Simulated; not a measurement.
# States layer by layer in 1T-SbSI bilayer

The density of states of 1T-SbSI bilayer, projected onto the atoms of each layer (PBE-D3(BJ), 42 × 42 k-points in the plane). Symbols along the top name the layers, the dashed line is the valence edge. The brightest or darkest 1 % of values share one colour.

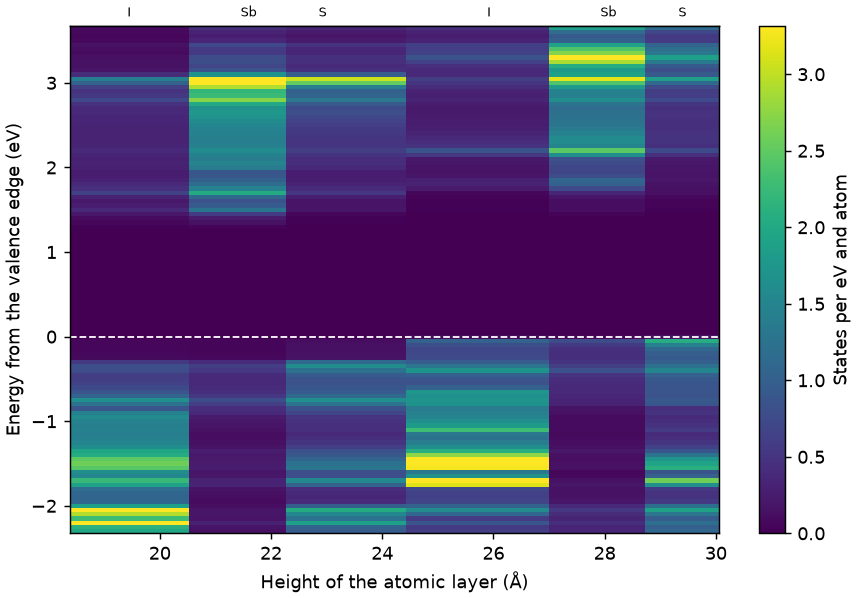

On this mesh of k-points the gap is 1.32 eV, and no layer has states in it. In the top 1 eV of the valence band the I layer at 25.9 Å has the most states per atom (1.17 per eV), in the lowest 1 eV of the conduction band the Sb layer at 21.6 Å (1.08). Spin–orbit coupling is left out. Whether such a sheet can be made isn't tested here.

Unless a measurement is named, the values are calculated.

Run time: 3.9 min on 4 threads of Arm Neoverse V2, shared host (SCF, bands and DOS, PBE-D3(BJ), SbSI, 6 atoms, k-mesh 42×42×1, cutoff 420 eV).
